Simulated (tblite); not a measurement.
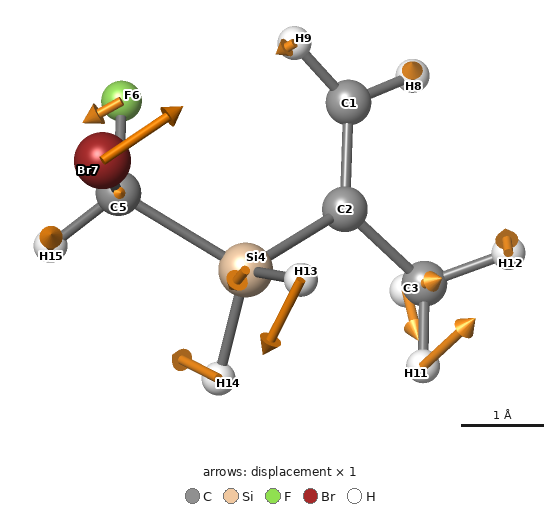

A relaxation of C₄H₈BrFSi. The starting structure is drawn; orange arrows show the displacements, at their true length. The two geometries are superimposed by the best rigid fit.

Style: ball-and-stick. Shown at a tilt.

Theory: GFN2-xTB geometry optimisation, gas phase (tblite). 

What happened in the run?

Answer. The atom that moves furthest after the best rigid fit is the Br atom (1.24 Å). Largest moves by element: Br 1.24 Å, H 1.19 Å, F 0.57 Å, Si 0.52 Å, C 0.34 Å. Some distances before and after: C–Si 1.843 → 1.930 Å, C–Si 1.827 → 1.882 Å, C–H 1.123 → 1.088 Å, Br–C 1.929 → 1.965 Å. Bond angles that change, for instance: C–Si–H 105.7° → 112.3°, Si–C–H 107.7° → 113.8°, C–Si–H 110.0° → 104.2°. Among other motions, groups turn about C–Si by about 60°, C–C by about 50°, C–Si by about 35°. Over 179 geometry steps the energy falls by 0.514 eV. Cost: 2.3 s on 1 thread of Arm Neoverse N1 (shared host).
